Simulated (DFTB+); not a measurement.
**Energy and gradient calculation, with input and output: C₂H₁₀NSi₂ (charge +1)**

The run: energy and gradient calculation of C₂H₁₀NSi₂, charge +1. Method and program: GFN2-xTB, R-SCC, dispersion built in (DFTB+ 25.1).

The geometry comes from this level: GFN2-xTB.

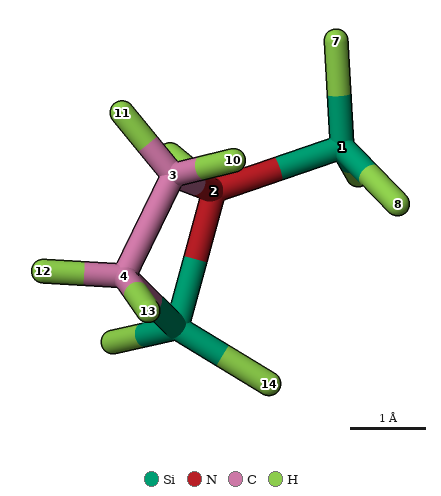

*The input geometry (stick view, seen at a tilt; atoms are numbered from 1 in the order of the input).*

Bond lengths as drawn: C–C 1.53 Å, C–H 1.09 Å, C–N 1.50 Å, C–Si 1.90 Å, H–N 1.02 Å, H–Si 1.45 to 1.46 Å and N–Si 1.85 to 1.91 Å.

## Input file (dftb_in.hsd)
```
Geometry = xyzFormat {
  <<< "mol.xyz"
}

Hamiltonian = xTB {
  Method = "GFN2-xTB"
  Charge = 1
  Filling = Fermi {
    Temperature [Kelvin] = 1000
  }
}

Analysis = {
  PrintForces = Yes
}

Options = {
  WriteResultsTag = Yes
}

ParserOptions = {
  ParserVersion = 14
}
```

## File mol.xyz
```
15

Si    -0.694420    -1.904890     0.631760
N     -0.536600    -0.266780    -0.206230
C      0.763050    -0.003180    -0.896640
C      1.049900     1.435530    -0.445330
Si    -0.447740     1.402730     0.726800
H     -2.029080    -1.813320     1.203420
H     -0.524430    -2.861030    -0.453280
H      0.402880    -1.861380     1.588030
H     -1.284900    -0.211010    -0.892240
H      1.517310    -0.700990    -0.537240
H      0.674970    -0.119220    -1.975010
H      0.984900     2.152410    -1.262040
H      2.029880     1.559490     0.008500
H     -0.240470     1.071650     2.126970
H     -1.665220     2.119980     0.382540
```

Run as:
```bash
dftb+ > run.log
```

## Log
```
|  DFTB+ development version (commit: a23bfb2)

Reading input file 'dftb_in.hsd'
Parser version: 14

--------------------------------------------------------------------------------

Processed input in HSD format written to 'dftb_pin.hsd'

Starting initialization...
--------------------------------------------------------------------------------
WARNING!
-> Dipole printed for a charged system : origin dependent quantity
OpenMP threads:              1
Chosen random seed:          551075084
Current stacksize:           unlimited
Mode:                        Static calculation
Self consistent charges:     Yes
SCC-tolerance:                 0.100000E-04
Max. scc iterations:                    100
Shell resolved Hubbard:      Yes
Spin polarisation:           No
Nr. of up electrons:            15.000000
Nr. of down electrons:          15.000000
Periodic boundaries:         No
Electronic solver:           Relatively robust
Mixer:                       Broyden mixer
Mixing parameter:                  0.200000
Nr. of chrg. vec. in memory:            100
Max. SCC-cycles:                        100
tblite library version:      0.3.0
-> parametrization:          GFN2-xTB
-> repulsion:                Yes
-> dispersion:               Yes
-> halogen bonding:          No
-> electrostatics:           Yes
   -> isotropic:             Yes
   -> anisotropic:           Yes
   -> third-order:           Yes
Electronic temperature:              0.316682E-02 H      0.861734E-01 eV
Initial charges:             Set automatically (system chrg:   0.100E+01)
Included shells:            Si:  s, p, d
                             N:  s, p
                             C:  s, p
                             H:  s
Extra options:
                             Mulliken analysis
                             Force calculation
Force type                   original

--------------------------------------------------------------------------------

***  Geometry step: 0

 iSCC Total electronic   Diff electronic      SCC error
    1   -0.15218687E+02    0.00000000E+00    0.15968134E+01
    2   -0.15476134E+02   -0.15218687E+02    0.11294824E+01
    3   -0.15525431E+02   -0.25744702E+00    0.72068568E+00
    4   -0.15535299E+02   -0.49296968E-01    0.36109469E+00
    5   -0.15540907E+02   -0.98685778E-02    0.17361335E+00
    6   -0.15544151E+02   -0.56075329E-02    0.13700049E+00
    7   -0.15546275E+02   -0.32443014E-02    0.45562289E-01
    8   -0.15547185E+02   -0.21242301E-02    0.33087155E-01
    9   -0.15547705E+02   -0.90972160E-03    0.80838722E-02
   10   -0.15547775E+02   -0.51943479E-03    0.24194795E-02
   11   -0.15547790E+02   -0.70799132E-04    0.21531365E-02
   12   -0.15547743E+02   -0.15024368E-04    0.12780194E-02
   13   -0.15547728E+02    0.47068225E-04    0.41290501E-03
   14   -0.15547727E+02    0.15215149E-04    0.36963609E-03
   15   -0.15547726E+02    0.10232679E-05    0.18736699E-03
   16   -0.15547728E+02    0.94343760E-06    0.40434843E-04
   17   -0.15547728E+02   -0.16927439E-05    0.62646329E-04
   18   -0.15547728E+02   -0.41251032E-06    0.65789093E-05

Total Energy:                      -15.3790121810 H         -418.4842 eV
Extrapolated to 0K:                -15.3790121810 H         -418.4842 eV
Total Mermin free energy:          -15.3790121810 H         -418.4842 eV
Force related energy:              -15.3790121810 H         -418.4842 eV

--------------------------------------------------------------------------------
--------------------------------------------------------------------------------
SCC                                    +       0.01 ( 76.7%)       0.01 ( 73.3%)
--------------------------------------------------------------------------------
Missing                                +       0.00 ( 23.3%)       0.00 ( 26.7%)
Total                                  =       0.01 (100.0%)       0.01 (100.0%)
--------------------------------------------------------------------------------
```

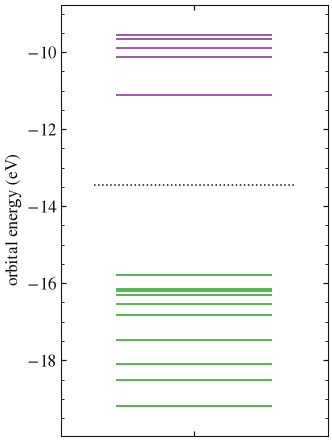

*Orbital energies near the frontier; the dotted line parts filled from empty levels, and levels within 0.02 eV of each other stand side by side.*

Highest filled −15.79 eV, lowest empty −11.13 eV, 4.66 eV apart.

## Summary

- outcome: converged
- Mermin free energy: −15.379012 hartree
- basis functions: 40
- largest force: 0.020 eV/Å
- HOMO: −15.79 eV
- LUMO: −11.13 eV
- hardware: 1 thread of Intel Xeon (Granite Rapids), 192 GiB of memory available, shared host
- peak memory: 0.071 GiB

## Remarks

Settings chosen away from the usual ones: electronic_temperature.

Run time: the DFTB+ run behind this (15 atoms in its input) took 0.06 s on one thread of Intel Xeon 6975P-C (Granite Rapids). The machine was shared, so the time is rough.
